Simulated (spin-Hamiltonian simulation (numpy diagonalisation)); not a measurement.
# χT and magnetisation of Gd³⁺

Computed from a spin Hamiltonian for Gd³⁺ in a powder, as isolated centres without exchange between them. Spin S = 7/2; g = 1.9915; D = −235 MHz; E = −12.7 MHz. χ is taken as moment over field at 0.5 T.

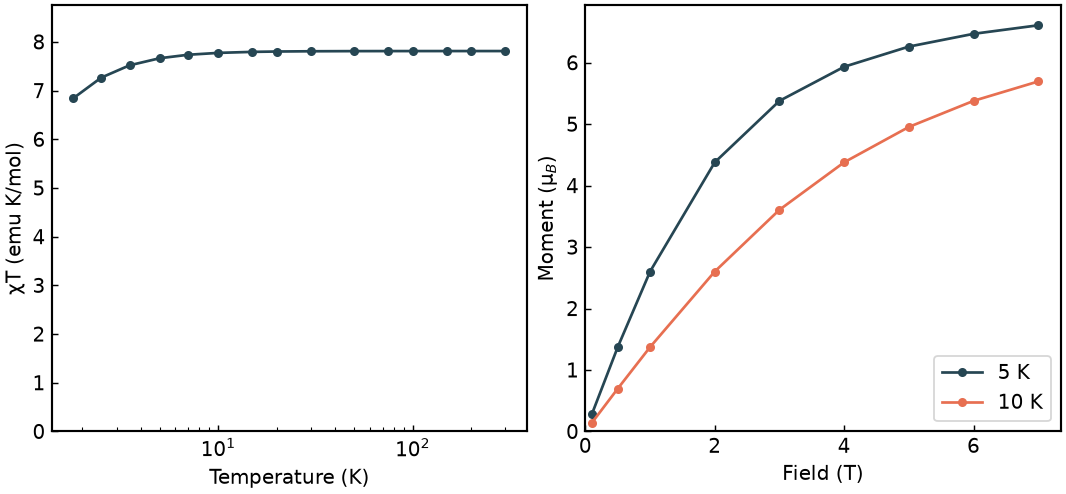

At 300 K χT is 7.811 emu K/mol, an effective moment of 7.90 μ_B. Free spins with S = 7/2 and these g values give the same: N_A μ_B² g² S(S + 1)/3k_B = 7.811. On cooling to 1.8 K it falls by 12 %. The field of 0.5 T used here begins to saturate the spins at such temperatures, which accounts for it. At 5 K and 7 T the moment is 6.61 μ_B, short of g S = 6.97 μ_B, as the temperature still disorders the spins.
